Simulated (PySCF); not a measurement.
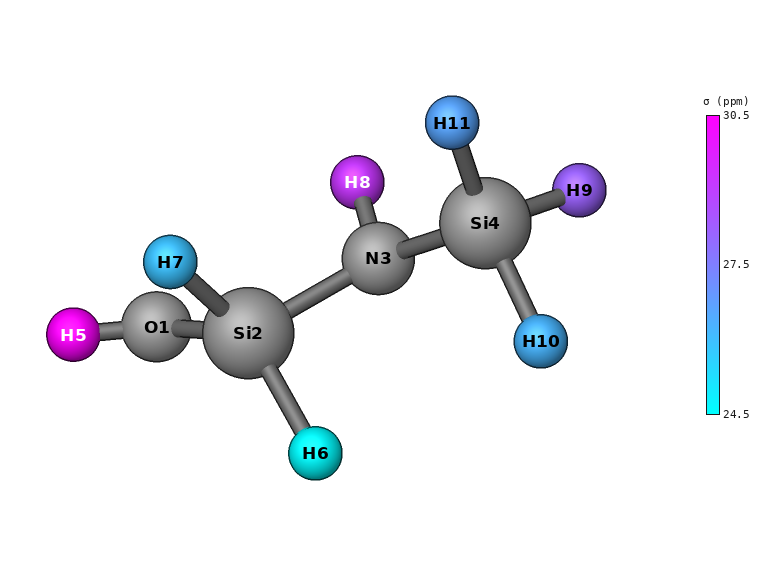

Atoms are coloured by their isotropic NMR shieldings (H only, the others grey). Geometry: a frame of a GFN2-xTB molecular-dynamics simulation, not a minimum. Method: GIAO PBE0/pcSseg-1 NMR shielding, non-relativistic, gas phase (PySCF 2.14.0).

Which H atom is the most shielded (lowest chemical shift)?

Answer. H5 (30.47 ppm).

Which H atom is the least shielded (highest chemical shift)?

Answer. H6 (24.57 ppm).

How wide is the range of H shifts?

Answer. 5.90 ppm.

List the isotropic NMR shieldings of the H atoms.

```json
{"atom": "H5", "σ (ppm)": "30.47"}
{"atom": "H6", "σ (ppm)": "24.57"}
{"atom": "H7", "σ (ppm)": "25.93"}
{"atom": "H8", "σ (ppm)": "29.19"}
{"atom": "H9", "σ (ppm)": "28.17"}
{"atom": "H10", "σ (ppm)": "26.23"}
{"atom": "H11", "σ (ppm)": "26.61"}
```

The PBE0/pcSseg-1 NMR shielding run behind this (11 atoms in its input) needed 21 s of wall time on one thread (processor not recorded).
